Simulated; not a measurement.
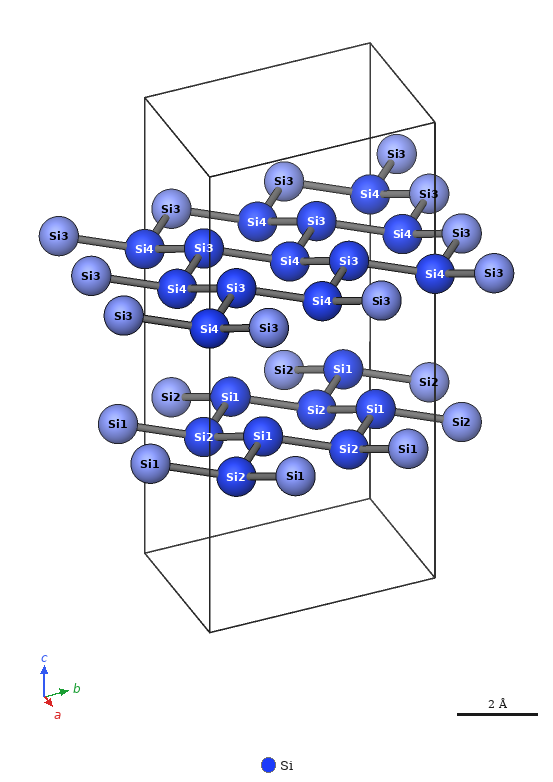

Fig. 1: The structure as given in the input (ball-and-stick view of the 2 × 2 repeat of the cell, with the vacuum cut short, seen slightly off an axis; neighbours outside the cell are drawn fainter; atoms are numbered from 1 in the order of the input).

## Si: one change and its effect

System: Si (slab, 4 atoms in the cell).
Method of run A: DFT PBE+D3(BJ), scalar-relativistic, plane waves, PAW, PAW set soft_1, no spin polarisation.

Text and figures count atoms from 1; the logs count them from 0 in places.

**Input, run A**
```yaml
crystal:
  lattice:
    - [3.8475254748, 0.0, 0.0]
    - [-1.9237627374, 3.3320548028, 0.0]
    - [0.0, 0.0, 18.4415958287]
  atoms:
    - { symbol: Si, position: [0.3333333333, 0.6666666667, 0.2695427207] }
    - { symbol: Si, position: [0.6666666667, 0.3333333333, 0.2440135898] }
    - { symbol: Si, position: [0.6666666667, 1.3333333333, 0.5119728204] }
    - { symbol: Si, position: [1.0, 1.0, 0.4864436895] }
basis:
  ecutwfc: 420
kpoints:
  mp_grid: { grid: [9, 9, 1] }
hamiltonian:
  xc: pbe
  pseudopotentials: { kind: paw, paw: { folder: soft_1 } }
  dispersion: d3bj
scf:
  occupations: { method: gaussian, width: 0.1 }
output:
  forces: true
  eigenvalues: true
efield:
  axis: 3
  dipole_correction: true
  ramp_width: 0.04
```

Launched with:
```bash
dft run input.yaml --threads 1 --pin off --max-ram 3072MiB --backend cpu --events-out ev --progress --plain --runs-dir out
```

Hardware: 1 thread of Arm Neoverse N1, 98 GiB of memory available, shared host.

**Output, shortened to warnings, some set-up lines, iterations and results (run A)**
```
Basis set: ecut = 420 eV, 4633 PW (Γ), exchange–correlation on 54×54×250 points (8 copies of the dense FFT grid, shifted against one another)
Symmetry: 6 space group operations
k-points: 12 of 81 (time reversal used)
Initial density: superposition of atomic densities (neutral atoms: chi_scale 0, normalization atom)
[...]
SCF iter   1: F=—  HF=-2542.261908 eV  |F-HF|=—  |Δ(HF+E_count)|=         —  Δρ=2.69e-2  dr2=1.88e0  ethr=3.10e-3  p=0.000 e·Å  D=4.11e-8 V/Å  ΔV_dip=-0.00 eV  …
SCF iter   2: F=—  HF=-2541.777161 eV  |F-HF|=—  |Δ(HF+E_count)|=   4.85e-1  Δρ=7.68e-3  dr2=3.80e-1  ethr=3.10e-3  p=-0.000 e·Å  D=-1.96e-4 V/Å  ΔV_dip=0.00 eV  …
SCF iter   3: F=—  HF=-2541.691934 eV  |F-HF|=—  |Δ(HF+E_count)|=   8.52e-2  Δρ=2.97e-3  dr2=1.42e-1  ethr=2.37e-3  p=0.000 e·Å  D=3.13e-4 V/Å  ΔV_dip=-0.01 eV  …
SCF iter   4: F=—  HF=-2541.668373 eV  |F-HF|=—  |Δ(HF+E_count)|=   2.36e-2  Δρ=4.97e-4  dr2=1.11e-3  ethr=8.88e-4  p=-0.000 e·Å  D=-1.12e-5 V/Å  ΔV_dip=0.00 eV  …
SCF iter   5: F=—  HF=-2541.668464 eV  |F-HF|=—  |Δ(HF+E_count)|=   9.16e-5  Δρ=1.73e-4  dr2=1.44e-4  ethr=6.95e-6  p=0.000 e·Å  D=7.46e-6 V/Å  ΔV_dip=-0.00 eV  …
SCF iter   6: F=—  HF=-2541.668462 eV  |F-HF|=—  |Δ(HF+E_count)|=   2.58e-6  Δρ=6.25e-5  dr2=1.43e-5  ethr=8.98e-7  p=-0.000 e·Å  D=-9.91e-6 V/Å  ΔV_dip=0.00 eV  …
SCF iter   7: F=—  HF=-2541.668464 eV  |F-HF|=—  |Δ(HF+E_count)|=   2.34e-6  Δρ=1.54e-5  dr2=1.68e-6  ethr=8.94e-8  p=0.000 e·Å  D=1.52e-5 V/Å  ΔV_dip=-0.00 eV  …
SCF iter   8: F=—  HF=-2541.668464 eV  |F-HF|=—  |Δ(HF+E_count)|=   1.01e-7  Δρ=4.60e-6  dr2=1.49e-7  ethr=1.05e-8  p=-0.000 e·Å  D=-2.29e-5 V/Å  ΔV_dip=0.00 eV  …
SCF iter   9: F=—  HF=-2541.668464 eV  |F-HF|=—  |Δ(HF+E_count)|=   3.91e-8  Δρ=2.77e-6  dr2=1.08e-7  ethr=6.25e-10  p=0.000 e·Å  D=2.46e-5 V/Å  ΔV_dip=-0.00 eV  …
SCF iter  10: F=-2541.668464 eV  HF=-2541.668464 eV  |F-HF|=2.16e-8  |Δ(HF+E_count)|=   6.40e-9  Δρ=1.09e-6  dr2=1.65e-8  ethr=6.25e-10  p=0.000 e·Å  D=9.73e-6 V/Å  …
SCF 1 converged in 10 iterations: F = -2541.668464 eV  dr2 = 1.65e-8
SCF converged after 10 iterations
Free energy (F): -2541.668464 eV
Harris-Foulkes:  -2541.668464 eV  (|F-HF|=2.16e-8)
Internal energy: -2541.665617 eV  (E = F + TS)
E sigma→0 (E₀):  -2541.667041 eV
Entropy (-TS):   -0.002847 eV (-0.712 meV/atom)
Fermi energy:    -0.893938 eV
Dipole field:    D = -0.000105 V/Å  (p = -0.000137 e·Å, saw-weighted, corrected)
Work function:   Φ+ = 4.6329 eV   Φ− = 4.6310 eV
Levels:          The Fermi level and band energies are counted from a zero that moves with the ramp; work functions are not
--- Per-component energies (eV) ---
  E_band       = -92.718125
  E_kinetic    = 156.978731
  E_local      = -1978.142272  (includes V_loc(G=0)·N_el)
  E_nonlocal   = 91.920793
  E_hartree    = 914.146394
  E_xc         = -222.224132
  E_vxc        = -185.893396  (∫ρ·V_xc dr)
  E_paw        = -2045.799156  (= ΣΔE_a)
  E_vpaw       = -5.875314  (= ΣTr[D̂ρ^β])
  E_aug_tail   = 0.000156  (compensation charges beyond the density's cutoff)
  E_efield     = 0.000000  (sawtooth field / dipole correction)
  E_vefield    = 0.000000  (∫n·V_field dr)
  E_ewald      = 542.417337
  E_disp       = -0.963468  (pairwise vdW)
  E_smearing   = -0.002847  (= −TS)
  E_closure    = -0.000000  (closes the sum)
  Σ components = -2541.668464   (vs F -2541.668464, Δ=0.00e0)
--- Forces (eV/Å), atoms counted from 1 ---
  atom   1  Si     0.00000000    -0.00000000     0.12556715
  atom   2  Si     0.00000000    -0.00000000     0.04939282
  atom   3  Si     0.00000000     0.00000000    -0.04933798
  atom   4  Si     0.00000000    -0.00000000    -0.12554213
  max |Σ_I F_I| component: 7.99e-5 eV/Å
```

Run B used a changed input.

**The two runs side by side**

```csv
quantity,run A,run B
outcome,converged,converged
free energy per atom (eV),−635.4171,−635.4193
"energy per atom, smearing taken to zero (eV)",−635.4168,−635.4193
gap on the mesh (eV),0.00,0.51
work function (eV),4.63,–
largest force (eV/Å),0.126,0.125
SCF iterations,10,9
irreducible k-points,12,25
plane waves at Γ,4633,4633
wall time (shared host),7.8 s,14 s
```

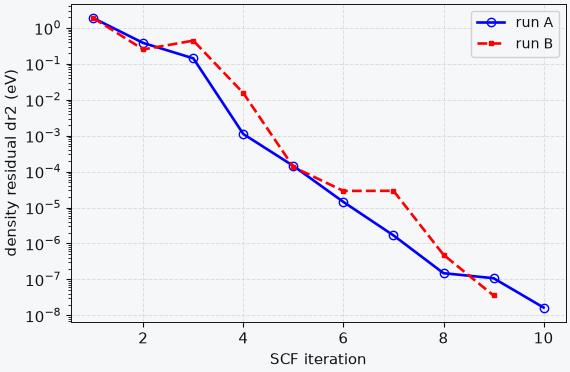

Fig. 2: Convergence of the two runs: density residual dr2 against the SCF iteration. Run A takes 10 iterations in all, and run B takes 9.

What was changed in the input?

The change (lines with − go, lines with + come):
```diff
-  mp_grid: { grid: [9, 9, 1] }
+  mp_grid: { grid: [9, 9, 1], shift: [0.5, 0.5, 0.0] }
```

The free energy of run B is 2.2 meV per atom lower, which measures how much it depends on this numerical setting. A gap of 0.51 eV opens on the mesh, where run A has none. Between meshes this is a matter of sampling: the true gap is no larger than the smaller value. The SCF takes 9 iterations against 10. The irreducible k-points go from 12 to 25. On the same kind of shared host run B took about 1.7 times as long.

**Output, shortened to warnings, some set-up lines, iterations and results (run B)**
```
Warning: crystal.symmetry: narrowed to the stabiliser of the k-point mesh — unitary ops 6 → 2; excluded 4 operations that carry a point of the 9×9×1 mesh (shift [0.5, 0.5, 0]) off the mesh (the run samples exactly the mesh kpoints.mp_grid names, as under crystal.symmetry.detect: false, and its converged state has the mesh's symmetry, not the crystal's; ε∞, the Born charges and the force constants …
Basis set: ecut = 420 eV, 4633 PW (Γ), exchange–correlation on 54×54×250 points (8 copies of the dense FFT grid, shifted against one another)
Symmetry: 2 space group operations
k-points: 25 of 81 (time reversal used)
Initial density: superposition of atomic densities (neutral atoms: chi_scale 0, normalization atom)
[...]
SCF iter   1: F=—  HF=-2542.270497 eV  |F-HF|=—  |Δ(HF+E_count)|=         —  Δρ=2.69e-2  dr2=1.88e0  ethr=3.10e-3  p=0.000 e·Å  D=4.11e-8 V/Å  ΔV_dip=-0.00 eV  …
SCF iter   2: F=—  HF=-2541.728542 eV  |F-HF|=—  |Δ(HF+E_count)|=   5.42e-1  Δρ=1.10e-2  dr2=2.51e-1  ethr=3.10e-3  p=-0.000 e·Å  D=-5.17e-5 V/Å  ΔV_dip=0.00 eV  …
SCF iter   3: F=—  HF=-2541.750059 eV  |F-HF|=—  |Δ(HF+E_count)|=   2.15e-2  Δρ=5.22e-3  dr2=4.42e-1  ethr=1.57e-3  p=0.000 e·Å  D=2.56e-4 V/Å  ΔV_dip=-0.00 eV  …
SCF iter   4: F=—  HF=-2541.679267 eV  |F-HF|=—  |Δ(HF+E_count)|=   7.08e-2  Δρ=1.87e-3  dr2=1.53e-2  ethr=1.57e-3  p=-0.000 e·Å  D=-8.78e-5 V/Å  ΔV_dip=0.00 eV  …
SCF iter   5: F=—  HF=-2541.677039 eV  |F-HF|=—  |Δ(HF+E_count)|=   2.23e-3  Δρ=2.37e-4  dr2=1.34e-4  ethr=9.55e-5  p=0.000 e·Å  D=2.44e-4 V/Å  ΔV_dip=-0.00 eV  …
SCF iter   6: F=—  HF=-2541.677074 eV  |F-HF|=—  |Δ(HF+E_count)|=   3.52e-5  Δρ=6.59e-5  dr2=2.90e-5  ethr=8.35e-7  p=-0.001 e·Å  D=-6.58e-4 V/Å  ΔV_dip=0.01 eV  …
SCF iter   7: F=—  HF=-2541.677068 eV  |F-HF|=—  |Δ(HF+E_count)|=   5.81e-6  Δρ=5.23e-5  dr2=2.92e-5  ethr=1.81e-7  p=0.001 e·Å  D=7.23e-4 V/Å  ΔV_dip=-0.01 eV  …
SCF iter   8: F=—  HF=-2541.677064 eV  |F-HF|=—  |Δ(HF+E_count)|=   4.00e-6  Δρ=1.70e-5  dr2=4.85e-7  ethr=1.81e-7  p=-0.000 e·Å  D=-4.10e-5 V/Å  ΔV_dip=0.00 eV  …
SCF iter   9: F=-2541.677065 eV  HF=-2541.677065 eV  |F-HF|=1.02e-8  |Δ(HF+E_count)|=   5.91e-7  Δρ=3.51e-6  dr2=3.57e-8  ethr=6.25e-10  p=-0.000 e·Å  D=-9.46e-6 V/Å  …
SCF 1 converged in 9 iterations: F = -2541.677065 eV  dr2 = 3.57e-8
SCF converged after 9 iterations
Free energy (F): -2541.677065 eV
Harris-Foulkes:  -2541.677065 eV  (|F-HF|=1.02e-8)
Internal energy: -2541.677057 eV  (E = F + TS)
E sigma→0 (E₀):  -2541.677061 eV
Entropy (-TS):   -0.000008 eV (-0.002 meV/atom)
Fermi energy:    -0.845577 eV
Dipole field:    D = 0.000075 V/Å  (p = 0.000098 e·Å, saw-weighted, corrected)
Work function:   Φ+ = 4.5828 eV   Φ− = 4.5842 eV
Levels:          The Fermi level and band energies are counted from a zero that moves with the ramp; work functions are not
--- Per-component energies (eV) ---
  E_band       = -92.730079
  E_kinetic    = 156.961277
  E_local      = -1978.140292  (includes V_loc(G=0)·N_el)
  E_nonlocal   = 91.924685
  E_hartree    = 914.145122
  E_xc         = -222.225975
  E_vxc        = -185.895008  (∫ρ·V_xc dr)
  E_paw        = -2045.795897  (= ΣΔE_a)
  E_vpaw       = -5.871798  (= ΣTr[D̂ρ^β])
  E_aug_tail   = 0.000156  (compensation charges beyond the density's cutoff)
  E_efield     = 0.000000  (sawtooth field / dipole correction)
  E_vefield    = 0.000000  (∫n·V_field dr)
  E_ewald      = 542.417337
  E_disp       = -0.963468  (pairwise vdW)
  E_smearing   = -0.000008  (= −TS)
  E_closure    = 0.000000  (closes the sum)
  Σ components = -2541.677065   (vs F -2541.677065, Δ=0.00e0)
--- Forces (eV/Å), atoms counted from 1 ---
  atom   1  Si     0.00272311    -0.00157219     0.12513617
  atom   2  Si    -0.00587798     0.00339365     0.04550392
  atom   3  Si     0.00587797    -0.00339364    -0.04557302
  atom   4  Si    -0.00272286     0.00157205    -0.12520590
  max |Σ_I F_I| component: 1.39e-4 eV/Å
```

For run B: Warnings: the k-point mesh lowers the symmetry that the run can use.
